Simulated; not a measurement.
# From PBE to G0W0: HfS2/HfS2 (1T multilayer), part 2 of 2

Aim: the quasiparticle gap of HfS2/HfS2 (1T multilayer), starting from PBE.

PBE, then G0W0 on it, plane waves, PAW. Known limits of the many-body steps: finite bands, screening cutoff and k mesh; no spin-orbit coupling in G0W0; screening cutoff under 40 eV in some runs.

So far. Step 2 (Relaxing the structure): The program's warnings for this run: band table not solved further. Step 3 (Bands along the symmetry lines): Over mesh and path the gap is 1.139 eV, from k = Γ to k = (0.500, 0.000, 0.000). The least direct gap found is 2.001 eV, at k = (0.250, 0.000, 0.000).

### 4. G0W0 on the 6×6×1 mesh

G0W0 replaces the xc potential by a self-energy built once from the orbitals of the start. Levels are corrected in the window of bands that the input names, at points of the mesh.

This step: G0W0 on PBE, plane waves, PAW; PAW set soft_1.

input.yaml

```yaml
crystal:
  lattice:
    - [3.616616676, 0.0, 0.0]
    - [-1.808308338, 3.1320819172, 0.0]
    - [0.0, 0.0, 40.6]
  atoms:
    - { symbol: Hf, position: [0.0, 0.0, 0.4287755738] }
    - { symbol: S, position: [0.3333333333, 0.6666666667, 0.4645419656] }
    - { symbol: S, position: [0.6666666667, 0.3333333333, 0.3929381299] }
    - { symbol: Hf, position: [0.0, 0.0, 0.5712244262] }
    - { symbol: S, position: [0.3333333333, 0.6666666667, 0.6070618701] }
    - { symbol: S, position: [0.6666666667, 0.3333333333, 0.5354580344] }
  periodic: [true, true, false]
kpoints:
  mp_grid: { grid: [6, 6, 1] }
hamiltonian:
  xc: pbe
  pseudopotentials: { kind: paw, paw: { folder: soft_1 } }
scf:
  occupations: { method: fixed }
  convergence: { dr2_threshold: 1.0e-10 }
gw:
  n_empty_bands: 611
  ecut_chi: 70.0
  qp_bands: [v2, c2]
  qp_kpoints: band_edges
  screening: { model: contour_deformation }
```

Run with:

```console
> dft run input.yaml --threads 3 --pin off --max-ram 92160MiB --backend cuda --events-out ev --progress --plain --runs-dir out --devices 1 --max-vram 13GiB
```

Numbers of over 12 decimals in the logs are rounded to 6 here.

The program printed:

```text
GPUs: using 1 of 1 available (devices: 1).
[...]
GPU FFT provider: cuFFT
GPU libraries: cuBLAS 13.8.2, cuFFT 12.4.0, cuSOLVER 12.3.4
Crystal: 6 atoms, lattice volume = 459.898 Å³
Basis set: ecut = 420 eV, 8871 PW (Γ)
Bands: 46, of which v1, the nominal top of the filled ones, is band 38 counted from 1 (37 counted from 0)
Symmetry: 12 space group operations
[...]
k-points: 7 of 36
[...]
GPU buffer pool allocated for 180000 grid points (all kernels)
[...]
SCF iter   1: F=—  HF=-35063.762370 eV  |F-HF|=—  |Δ(HF+E_count)|=         —  Δρ=2.84e-2  dr2=5.95e0  ethr=3.10e-3  ⟨swp⟩=7.0  Hψ=1566  notcnv=0  defer=39
[...]
SCF iter  14: F=-35062.012416 eV  HF=-35062.012416 eV  |F-HF|=4.87e-10  |Δ(HF+E_count)|=  6.55e-11  Δρ=5.13e-8  dr2=1.21e-11  ethr=1.00e-12  ⟨swp⟩=3.6  Hψ=871  notcnv=0
SCF 1 converged in 14 iterations: F = -35062.012416 eV  dr2 = 1.21e-11
[...]
the band table was solved once the SCF had ended and its energy, with any forces and stress, was formed, with the checks that follow a solve (1826 applications of the Hamiltonian). They found nothing against the state; the energy, forces and stress were not computed again (output.eigenvalues in the input reference)
[...]
G₀W₀ screening: q 1/7
[... further progress lines ...]
SCF converged after 14 iterations
Free energy (F): -35062.012416 eV
[...]
Internal energy: -35062.012416 eV  (E = F + TS)
E sigma→0 (E₀):  -35062.012416 eV
Fermi energy:    -6.320521 eV
[...]
--- Band table (eV; the first three rows and the last of 7) ---
  k-point 0: bands = [... 34 lower, -6.4059, -6.4059, -6.3205, -6.3205, -4.3107, -4.3107, -4.2834, -4.2834, ... 4 higher]
  k-point 1: bands = [... 34 lower, -7.0803, -7.0085, -6.8931, -6.5506, -4.4491, -4.4261, -3.5250, -3.5141, ... 4 higher]
  k-point 2: bands = [... 34 lower, -7.5051, -7.4747, -7.3372, -7.0428, -4.9864, -4.9189, -2.6256, -2.5731, ... 4 higher]
  k-point 6: bands = [... 34 lower, -8.3465, -8.1517, -8.1517, -8.0209, -3.5916, -3.4826, -2.8496, -2.8496, ... 4 higher]
--- G₀W₀: contour deformation, 7 samples at zero and on the imaginary axis and 1 off it, 36 q-points, 611 empty bands' worth ---
  eigenvalues of the whole cell's RPA ε∞ on this k-mesh (on a slab, of 1 + 4πα/V) = 1.2270, 4.0996, 4.0996; static W/v taken at q = 0 is 0.415667
  bands read: the sum over 649 bands ends inside a degenerate multiplet in 1 slot, whose members it reads at an even weight; the widest, k=6: bands 649 to 650 (counted from 1) at 1/2 each
  gw.qp_kpoints: band_edges: 4 of 7 stored k-points solved, in 1 pass; an edge of the gap read off the rows below is read off those points alone
    valence top: of the k-points left out ik 4 came nearest to being solved in a further pass, in band 38 (counted from 1, as in the quasiparticle table): it holds the edge there only if its correction is more favourable than any solved in that band by at least 0.575 eV; those differ by 0.103 eV
    conduction bottom: of the k-points left out ik 5 came nearest to being solved in a further pass, in band 39 (counted from 1, as in the quasiparticle table): it holds the edge there only if its correction is more favourable than any solved in that band by at least 0.885 eV; those differ by 0.126 eV
    ik  band        ε_KS         Σx   Σc(E_QP)       V_xc       Z   E_QP_lin       E_QP  E_QP is
     0    37     -6.3205   -18.6552     1.8642   -16.3849  0.7359    -6.7310    -6.7267  root
     0    38     -6.3205   -18.6552     1.8642   -16.3849  0.7359    -6.7310    -6.7267  root
     0    39     -4.3107   -10.7408    -4.4539   -15.8693  0.7401    -3.6208    -3.6361  root
     0    40     -4.3107   -10.7408    -4.4539   -15.8693  0.7401    -3.6208    -3.6361  root
     1    37     -6.8931   -18.1711     1.8217   -15.9265  0.7318    -7.3211    -7.3160  root
     1    38     -6.5506   -18.1255     2.0414   -15.6517  0.7276    -6.9884    -6.9830  root
     1    39     -4.4491   -10.4582    -4.2105   -15.2927  0.7420    -3.8127    -3.8252  root
     1    40     -4.4261   -10.4575    -4.2434   -15.3287  0.7407    -3.7854    -3.7984  root
     2    37     -7.3372   -18.4048     2.1779   -15.7398  0.7266    -7.8323    -7.8243  root
     2    38     -7.0428   -18.1673     2.2200   -15.4885  0.7212    -7.5085    -7.5015  root
     2    39     -4.9864   -10.0675    -3.9213   -14.5548  0.7462    -4.4114    -4.4205  root
     2    40     -4.9189   -10.2427    -3.8739   -14.6908  0.7448    -4.3352    -4.3447  root
     3    37     -7.3695   -18.1399     2.3544   -15.2918  0.7175    -7.8720    -7.8631  root
     3    38     -7.3365   -18.6633     2.3376   -15.8162  0.7264    -7.8546    -7.8460  root
     3    39     -5.1812   -10.2197    -3.7382   -14.5062  0.7460    -4.6248    -4.6330  root
     3    40     -5.1078   -10.3718    -3.7041   -14.6338  0.7448    -4.5412    -4.5498  root
```

Elapsed: 36 s, on 1 × NVIDIA H100 80GB HBM3 (shared by 6 runs) with 3 threads of AMD EPYC 7R13 (Zen 3), shared host; peak memory 2.4 GiB.

Numbers from this step:

```yaml
bands_summed: 649
plane_waves_in_the_screening_matrix: 661
q_points_in_the_mesh: 36
g0w0_gap_over_the_corrected_points: 2.094 eV
k_of_the_valence_top: 0, 0, 0
k_of_the_conduction_bottom: 0, -0.5, 0
starting_gap_on_the_mesh: 1.139 eV
z_at_the_valence_top: 0.7359
z_at_the_conduction_bottom: 0.7460
least_direct_g0w0_gap_over_the_corrected_points: 3.081 eV
```

Over 4 of 7 irreducible mesh points the G0W0 gap is 2.094 eV, from k = Γ to k = (0.000, -0.500, 0.000). The PBE gap of this run on the mesh is 1.139 eV. The two states that bound the G0W0 gap lie that far apart at the start, so the correction of the gap is 2.094 − 1.139 = +0.955 eV.

Labels follow the order of the start: v1 is the top filled band, c1 the lowest empty one; levels that stay degenerate share a row, the window can cut a multiplet, doubted levels are not marked in this list, bands outside the window were not corrected, and the list may be a part of the corrected levels. The levels before and after the correction (eV, zero at the valence-band top of each column):

```csv
,conduction bottom,valence top
Kohn-Sham,1.14,0.00
G0W0,2.09,0.00
```

```csv
,level,occupation,energy (eV)
Kohn-Sham,Γ v2-v1,2,0.000
Kohn-Sham,Γ c1-c2,0,2.010
Kohn-Sham,(0 -0.5 0) v2,2,-1.049
Kohn-Sham,(0 -0.5 0) v1,2,-1.016
Kohn-Sham,(0 -0.5 0) c1,0,1.139
Kohn-Sham,(0 -0.5 0) c2,0,1.213
G0W0,Γ v2-v1,2,0.000
G0W0,Γ c1-c2,0,3.091
G0W0,(0 -0.5 0) v2,2,-1.136
G0W0,(0 -0.5 0) v1,2,-1.119
G0W0,(0 -0.5 0) c1,0,2.094
G0W0,(0 -0.5 0) c2,0,2.177
```

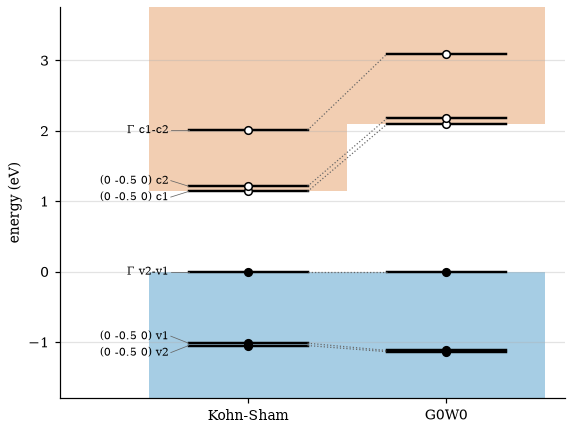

Levels before and after the correction. Shaded: valence and conduction bands. Filled marks are occupied levels, open marks empty ones.

The parts of the quasiparticle energy for the two states that bound the G0W0 gap, in eV on the run's own scale (QP = start + Σx + Σc − Vxc, with Σc at the quasiparticle energy):

```csv
edge,k,band,start,Σx,Σc,Vxc,Z,QP
valence top,Γ,37,−6.321,−18.655,1.864,−16.385,0.736,−6.727
conduction bottom,"(0.000, -0.500, 0.000)",39,−5.181,−10.220,−3.738,−14.506,0.746,−4.633
```

### 5. Spin-orbit coupling in PBE

This run has two-component orbitals with spin-orbit coupling.

This step: DFT, PBE with spin-orbit coupling, plane waves, PAW; PAW set soft_1.

input.yaml, as its differences from that of step 4:

```diff
@@ -15,13 +15,25 @@
   mp_grid: { grid: [6, 6, 1] }
+  band_path:
+    path:
+      - [0.0, 0.0, 0.0]
+      - [0.5, 0.0, 0.0]
+      - [0.3333333333, 0.3333333333, 0.0]
+      - [0.25, 0.0, 0.0]
+    npoints: 1
 hamiltonian:
   xc: pbe
-  pseudopotentials: { kind: paw, paw: { folder: soft_1 } }
+  pseudopotentials: { kind: paw_fr, paw: { folder: soft_1 } }
 scf:
-  occupations: { method: fixed }
-  convergence: { dr2_threshold: 1.0e-10 }
-gw:
-  n_empty_bands: 611
-  ecut_chi: 70.0
-  qp_bands: [v2, c2]
-  qp_kpoints: band_edges
-  screening: { model: contour_deformation }
+  occupations: { method: fermi_dirac, width: 0.02 }
+  n_extra_bands: 12
+magnetization:
+  noncollinear: true
+  spin_orbit: true
+output:
+  eigenvalues: true
+  forces: true
+  stress: true
+  write_density: true
+  write_potential: true
+  elf: true
+  volumetric_format: npy
```

The program printed:

```text
[...]
GPUs: using 1 of 1 available (devices: 1).
[...]
non-collinear run that drives no moment, with spin-orbit: no starting moment large enough to seed its density (crystal.atoms[].spin), no starting occupations that ask for one, no magnetisation constraint and no magnetic field, so the semilocal B_xc is pinned to zero
[...]
GPU FFT provider: cuFFT
GPU libraries: cuBLAS 13.8.2, cuFFT 12.4.0, cuSOLVER 12.3.4
Crystal: 6 atoms, lattice volume = 459.898 Å³
Basis set: ecut = 420 eV, 8871 PW (Γ), exchange–correlation on 50×50×576 points (8 copies of the dense FFT grid, shifted against one another)
Bands: 88, of which v1, the nominal top of the filled ones, is band 76 counted from 1 (75 counted from 0)
Symmetry: 12 space group operations + 12 with time reversal
[...]
k-points: 7 of 36
Projection manifold: j_resolved (fully-relativistic pseudo-atomic orbitals)
[...]
GPU buffer pool allocated for 180000 grid points (all kernels)
[...]
SCF iter   1: F=—  HF=-35101.047589 eV  |F-HF|=—  |Δ(HF+E_count)|=         —  Δρ=2.85e-2  dr2=5.94e0  dr2_m=0.00e0 (ungated)  ethr=3.10e-3  |M|=0.00e0 ∫|m|=0.00e0 μB  |m|>n=0.0e0 m-floor=0.0e0 τ_xc=0.0e0  β_m=0.30  ⟨swp⟩=12.0  Hψ=2116  notcnv=0
[...]
spin=Noncollinear: Resta preconditioning applied to the charge; magnetization (m_x, m_y, m_z) channels mix plain (no charge-response kernel on spin).
[...]
Absolute magnetization: 0.0000 μB (∫|m|)
  site 0: m = (+0.0000, +0.0000, +0.0000) μB, |m| = 0.0000 μB  (R = 1.05 Å)
  site 1: m = (+0.0000, +0.0000, +0.0000) μB, |m| = 0.0000 μB  (R = 1.05 Å)
  site 2: m = (+0.0000, +0.0000, +0.0000) μB, |m| = 0.0000 μB  (R = 1.05 Å)
  site 3: m = (+0.0000, +0.0000, +0.0000) μB, |m| = 0.0000 μB  (R = 1.05 Å)
  site 4: m = (+0.0000, +0.0000, +0.0000) μB, |m| = 0.0000 μB  (R = 1.05 Å)
  site 5: m = (+0.0000, +0.0000, +0.0000) μB, |m| = 0.0000 μB  (R = 1.05 Å)
Free energy (F): -35099.322046 eV
[...]
Internal energy: -35099.322046 eV  (E = F + TS)
E sigma→0 (E₀):  -35099.322046 eV
Fermi energy:    -5.724880 eV
[...]
--- Forces (eV/Å), atoms counted from 1 ---
  atom   1  Hf    -0.00000000    -0.00000000    -0.07549407
  atom   2  S      0.00000000    -0.00000000    -0.04133540
  atom   3  S     -0.00000000     0.00000000    -0.07362257
  atom   4  Hf     0.00000000     0.00000000     0.07549407
  atom   5  S      0.00000000    -0.00000000     0.07362257
  atom   6  S      0.00000000     0.00000000     0.04133540
  max |Σ_I F_I| component: 2.89e-19 eV/Å
--- 2D stress c σ (N/m, compression-positive) ---
        2.367749       0.000000       0.000000
       -0.000000       2.367749       0.000000
        0.000000       0.000000       0.000000
  P = ½ c Tr σ = 2.3677 N/m
--- Band table (eV; the first three rows and the last of 7) ---
  k-point 0: bands = [... 72 lower, -6.3398, -6.3398, -6.2521, -6.2521, -4.3247, -4.3247, -4.3115, -4.3115, ... 8 higher]
  k-point 1: bands = [... 72 lower, -6.8917, -6.8917, -6.5406, -6.5406, -4.4466, -4.4466, -4.4244, -4.4244, ... 8 higher]
  k-point 2: bands = [... 72 lower, -7.3527, -7.3527, -7.0206, -7.0206, -4.9801, -4.9801, -4.9131, -4.9131, ... 8 higher]
  k-point 6: bands = [... 72 lower, -8.1469, -8.1469, -8.0003, -8.0003, -3.5945, -3.5945, -3.4910, -3.4910, ... 8 higher]
[key lines of the parts left out:]
SCF converged after 10 iterations
Magnetization: |M| = 0.0000 μB,  M = (+0.0000, +0.0000, +0.0000) μB
```

Elapsed: 12 s, on 1 × NVIDIA H100 80GB HBM3 (shared by 6 runs) with 3 threads; peak memory 1.4 GiB; 13 s of CPU time.

Numbers from this step:

```yaml
gap: 1.077 eV
valence_top_at: Γ
conduction_bottom_at: M
least_direct_gap: 1.927 eV
cell_height: 40.60 Å
thickness_between_outer_atoms: 8.693 Å
ionisation_potential_top_face: 6.252 eV
electron_affinity_top_face: 5.175 eV
```

Over mesh and listed points the gap is 1.077 eV, from k = Γ to k = (0.500, 0.000, 0.000). The least direct gap found is 1.927 eV, at k = Γ. PBE+SOC against PBE: 1.077 − 1.139 = −0.062 eV, with the same mesh, set of files (read in its fully relativistic form for the spin-orbit run) and cutoff, and both edges at the same k points. The spin-orbit run sees mesh and listed points alone, so its gap is an upper bound: the coupling can move an edge off these points, and the change over the zone, its sign included where it is small, is not known.

### 6. The runs together

Each gap is the least one over the points named; times are wall times on shared hosts, not benchmarks. A G0W0 time includes the run's own self-consistent start. Runs with listed points see these and the mesh alone, so an edge that moves elsewhere is missed. Rows marked * are further runs, not shown as steps, whose inputs differ from the G0W0 step on the same start in the columns given; solver thresholds can differ too. Symmetry makes (0.500, 0.000, 0.000) and (0.000, -0.500, 0.000) one point.

```csv
level,mesh,"files, cutoff","bands summed, screening",points,gap (eV),valence top,conduction bottom,least direct gap (eV),time
PBE,6×6×1,"soft_1 PAW, 420 eV",-,mesh and path,1.139,Γ,"(0.500, 0.000, 0.000)",2.001,6.2 s
PBE+SOC,6×6×1,"soft_1 PAW, 420 eV",-,mesh and listed points,1.077,Γ,"(0.500, 0.000, 0.000)",1.927,12 s
G0W0@PBE*,6×6×1,"soft_1 PAW, 420 eV","282, 38 eV",4 of 7 irreducible mesh points,2.023,Γ,"(0.000, -0.500, 0.000)",3.047,20 s
G0W0@PBE,6×6×1,"soft_1 PAW, 420 eV","649, 70 eV",4 of 7 irreducible mesh points,2.094,Γ,"(0.000, -0.500, 0.000)",3.081,36 s
```

### 7. What came out

| Property | Result |
| --- | --- |
| PBE gap over mesh and path | 1.139 eV, from k = Γ to k = (0.500, 0.000, 0.000) |
| G0W0@PBE gap over 4 of 7 irreducible mesh points | 2.094 eV, from k = Γ to k = (0.000, -0.500, 0.000) |
| PBE+SOC gap over mesh and listed points | 1.077 eV |
| GW settings | 6×6×1 mesh, 611 empty bands, screening to 70 eV, PAW set soft_1 files |
| known limits | finite bands, screening cutoff and k mesh; no spin-orbit coupling in G0W0; screening cutoff under 40 eV in some runs |

Over 4 of 7 irreducible mesh points the G0W0 gap is 2.094 eV, from k = Γ to k = (0.000, -0.500, 0.000). The PBE gap of this run on the mesh is 1.139 eV. The two states that bound the G0W0 gap lie that far apart at the start, so the correction of the gap is 2.094 − 1.139 = +0.955 eV. The valence state moves by −6.727 − (−6.321) = −0.406 eV and the conduction state by −4.633 − (−5.181) = +0.548 eV, on the run's own scale; with 282 bands the edge states move by −0.104 and +0.780 eV, so the split between the edges depends on the bands and cutoff. Both edges that PBE shows over mesh and path lie at k points where levels were corrected. Levels at other points were not corrected, so a lower G0W0 gap elsewhere in the zone is not ruled out. From 282 bands and 38 eV to 649 bands and 70 eV the gap moves by 2.094 − 2.023 = +0.071 eV; bands and screening cutoff rise together, so their parts are not told apart. Two runs can't test a law of convergence, so the limit is not known. PBE+SOC against PBE: 1.077 − 1.139 = −0.062 eV, with the same mesh, set of files (read in its fully relativistic form for the spin-orbit run) and cutoff, and both edges at the same k points. The spin-orbit run sees mesh and listed points alone, so its gap is an upper bound: the coupling can move an edge off these points, and the change over the zone, its sign included where it is small, is not known. What spin-orbit coupling does to the G0W0 levels was not computed, so no sum with the G0W0 gap is formed. The G0W0 runs are scalar-relativistic. No pair of G0W0 runs that differ in the mesh alone is shown (6×6×1 is a supercell whose nearest images lie 22 Å apart), so the error from the mesh is not known here. G0W0 is shown with one set of atomic data (soft_1 PAW), so the error from the files is not known here. A screening cutoff under 40 eV is crude: G0W0@PBE with 282 bands at 38 eV.

[Paths, hosts, dates, memory and timing lines, banners, echoed tables and standing remarks are left out of the program output.]

[Logs are printed without paths, hosts, clocks, repeated set-up lines and the standing remarks that a program may print on its own settings, such as how far it seeks lower states.]

[Runs of the session that timed out or met a known fault of the program may be left out.]

[Cells called generated may have been cut or substituted from an entry of the Crystallography Open Database or the Materials Project.]

[Hosts, paths, dates, database ids (printed as entryN), source tags and the programs' standing remarks are cut or masked in the printed files.]
